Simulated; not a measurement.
**C₂H₂FGa: density, localisation and related maps**

```csv
atom,x (Å),y (Å),z (Å)
C,-0.4680,-0.5868,0.8066
C,-0.8595,-0.5883,1.9579
F,-0.5785,0.5506,-2.0582
Ga,0.1762,-0.6208,-0.9858
H,1.2677,-1.5374,-1.6152
H,-1.2089,-0.5832,2.9676
```

Geometry: B3LYP/6-31G*.

These are results of isolated molecule in a Gaussian basis; Kohn-Sham density functional theory, functional PBE0, not measurements.

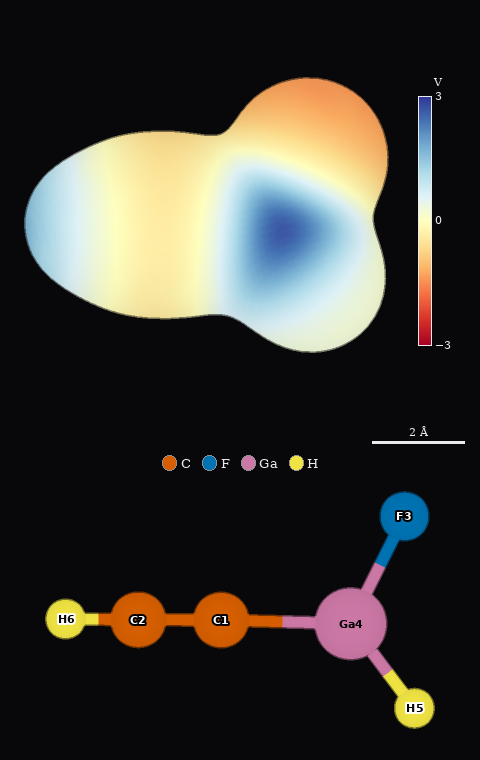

Figure 1. The electrostatic potential painted on the density surface at 0.001 e/bohr³, seen across its widest extent; the colour scale runs from red (negative) to blue (positive). The bare structure is drawn below in the same view.

> Where is the surface potential most negative and most positive?

The most negative region (about −1.4 V) lies over F3, the most positive (about +2.6 V) over Ga4.

> How polar is the molecule by this calculation?

Its dipole moment is 2.51 D.

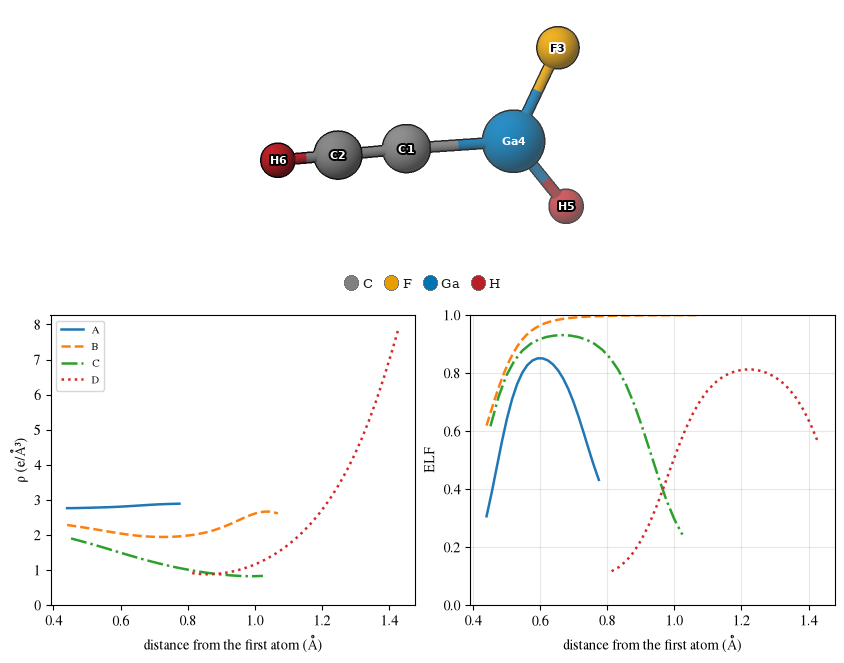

Figure 2. Total electron density and ELF along straight lines between neighbouring atoms. The curves leave out the atomic cores. The structure is drawn too.

> Which curve belongs to which contact (C–C, C–Ga, C–H and Ga–F)? The first atom named is at distance zero.

Curve A: C–C (1.22 Å): the density is about 2.8 e/Å³ at the midpoint; the ELF peaks at about 0.85 between the atoms (a short, multiple covalent bond). Curve B: C–H (1.07 Å): ρ at the midpoint is about 2.1 e/Å³; the ELF climbs to about 1 towards the hydrogen, as it does in any bond to H; an ordinary covalent bond to hydrogen. Curve C: C–Ga (1.91 Å): ρ is about 0.83 e/Å³ halfway; the ELF peaks at about 0.95 in the valence shell of C, 0.7 Å from its nucleus, and is about 0.45 at the midpoint. Curve D: Ga–F (1.76 Å): ρ at the midpoint is about 0.88 e/Å³; the ELF peaks at about 0.80 in the valence shell of F, 0.5 Å from its nucleus, and is about 0.20 at the midpoint.

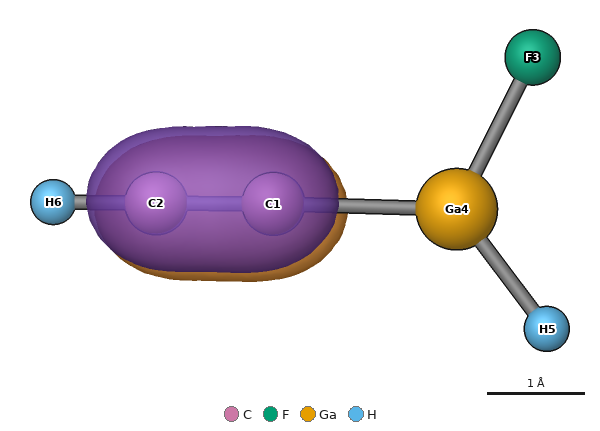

Figure 3. The HOMO−1 at ±0.2 Å⁻³ᐟ² (orange and purple are the two phases), seen across its widest extent.

> What is the character of this orbital?

Its weight (Hirshfeld) is mainly on C1 (about 45 %), C2 (about 45 %) and Ga4 (about 5 %); it changes sign across the molecular plane (π type); π-bonding across C1–C2. Its energy is −8.71 eV.

Time and hardware: the run behind this (6 atoms in its input) took 13 s on one thread of Intel Xeon at 2.5 GHz (Skylake/Cascade Lake). Launch command: `dft run input.yaml --threads 1 --pin off --max-ram 2610MiB --events-out events.jsonl --progress --plain --runs-dir runs`. The host was shared with other jobs. The program was a development build.
